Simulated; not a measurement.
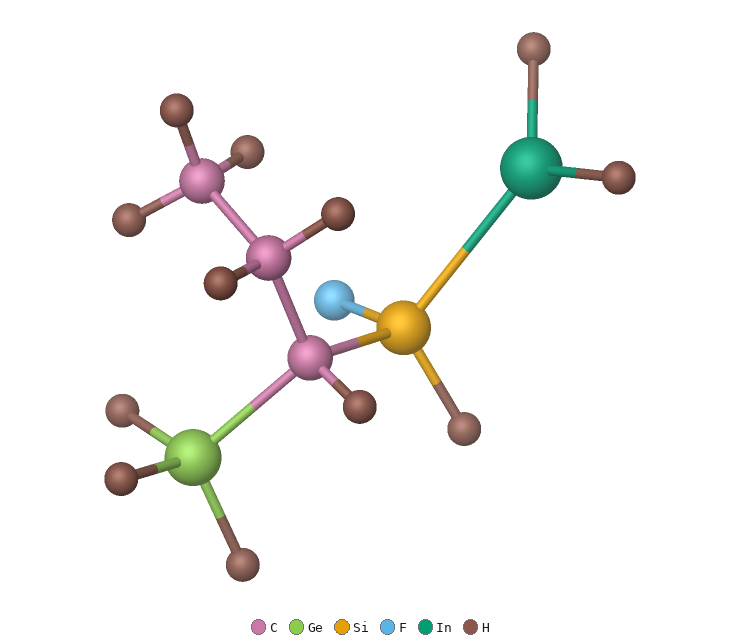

The structure as it stands in the input.

The calculation was set up as follows.

```yaml
crystal:
  periodic: [false, false, false]
  atoms:
    - {symbol: C, position_ang: [-1.830656, 0.425619, -0.309193]}
    - {symbol: C, position_ang: [-1.001216, -0.829739, -0.094199]}
    - {symbol: C, position_ang: [0.495099, -0.654160, -0.383308]}
    - {symbol: Ge, position_ang: [0.879575, -0.347290, -2.296365]}
    - {symbol: Si, position_ang: [1.363335, 0.595548, 0.706615]}
    - {symbol: F, position_ang: [1.163069, 2.082024, 0.102071]}
    - {symbol: In, position_ang: [0.476268, 0.508291, 3.135770]}
    - {symbol: H, position_ang: [-2.879066, 0.249462, -0.060336]}
    - {symbol: H, position_ang: [-1.476187, 1.257528, 0.307697]}
    - {symbol: H, position_ang: [-1.787687, 0.762119, -1.347858]}
    - {symbol: H, position_ang: [-1.404841, -1.639337, -0.712575]}
    - {symbol: H, position_ang: [-1.125099, -1.170173, 0.943629]}
    - {symbol: H, position_ang: [1.015180, -1.597775, -0.163660]}
    - {symbol: H, position_ang: [2.393638, -0.472408, -2.534715]}
    - {symbol: H, position_ang: [0.411080, 1.035355, -2.771960]}
    - {symbol: H, position_ang: [0.144410, -1.428638, -3.113932]}
    - {symbol: H, position_ang: [2.830303, 0.329732, 0.629193]}
    - {symbol: H, position_ang: [-0.281325, 1.852975, 3.914190]}
    - {symbol: H, position_ang: [0.614121, -0.959133, 4.048957]}
basis:
  gaussian: {orbitals: def2-SVP}
hamiltonian: {xc: {name: BLYP}, dispersion: d4}
md: {timestep: 1 fs, n_steps: 20, ensemble: nvt_langevin, temperature: 700, initial_velocities: maxwell_boltzmann, friction: 0.01, seed: 755}
```

It was started with:

```sh
dft run in.yaml --threads 4 --pin off --events-out ev --progress --plain --max-ram 46080MiB --backend cuda --devices 0, --max-vram 37GiB
```

Result (its end):

```
mean field -75576.35376989 eV, -2777.3797735511 hartree, gradient 2.0e-5 eV, S^2 0.000000; 1 other end points of the search recorded, 0 dependent functions left out
the calculation of the forces begins
reference -75576.35427381 eV, -2777.3797920698 hartree; 53, 53 occupied and 139, 139 virtual orbitals, 2181 factors
md step    20: t =    20.00 fs  T =   452.4 K  F+E_penalty+E_count = -75577.49567020 eV  E_kin = 1.111077 eV  (32 SCF iters, 5 dispersion substeps)
Total energy: -75577.49617411 eV, -2777.4217561319 hartree
Atom 0 at    -2.030940     0.529430    -0.146976 Å, force     0.914804     1.336352    -1.898968 eV/Å
Atom 1 at    -1.170358    -0.778388    -0.157660 Å, force     0.445565     1.445359     1.551637 eV/Å
Atom 2 at     0.412745    -0.558247    -0.367935 Å, force    -0.880641    -1.748933    -0.187445 eV/Å
Atom 3 at     0.892583    -0.335205    -2.331403 Å, force    -0.196723     1.067421     0.418309 eV/Å
Atom 4 at     1.416666     0.611714     0.794435 Å, force    -1.305877     0.114853    -1.589491 eV/Å
Atom 5 at     1.124707     2.062517    -0.005763 Å, force     0.311015    -0.099710     0.586156 eV/Å
Atom 6 at     0.530591     0.502178     3.144202 Å, force    -0.444225     0.021662     0.249151 eV/Å
Atom 7 at    -2.986129     0.337648     0.372876 Å, force    -0.090108     0.191326     0.043679 eV/Å
Atom 8 at    -1.446846     1.436004     0.371243 Å, force    -1.150741    -1.624056    -0.961664 eV/Å
Atom 9 at    -2.289182     0.841441    -1.268188 Å, force     0.439230    -0.180873     1.966596 eV/Å
Atom 10 at    -1.590951    -1.582303    -0.768793 Å, force    -0.019734    -0.037815    -0.856489 eV/Å
Atom 11 at    -1.426100    -1.173235     0.854165 Å, force     0.840312    -0.258064     0.250973 eV/Å
Atom 12 at     0.813486    -1.614398    -0.269453 Å, force     0.127577     0.541099     0.268588 eV/Å
Atom 13 at     2.421846    -0.132168    -2.362939 Å, force     0.231878    -0.152481    -0.099843 eV/Å
Atom 14 at     0.287185     0.946876    -3.019839 Å, force    -0.009438    -0.329011     0.174953 eV/Å
Atom 15 at     0.448559    -1.591863    -3.094198 Å, force    -0.053940    -0.273414    -0.136859 eV/Å
Atom 16 at     2.833995     0.303689     0.700429 Å, force     0.902306    -0.138655    -0.221254 eV/Å
Atom 17 at    -0.436415     1.811988     3.686524 Å, force    -0.224521     0.463199     0.253176 eV/Å
Atom 18 at     0.461128    -0.878962     4.169646 Å, force     0.163259    -0.338259     0.188794 eV/Å
Dipole moment:     0.041978    -0.357741     0.159919 e Å
```

The run converged.

Time and hardware: the run behind this (19 atoms in its input) took 22 s of wall time on one NVIDIA H100 GPU, with 4 threads of AMD EPYC 7R13. The host and GPU were shared, and the program was a development build.
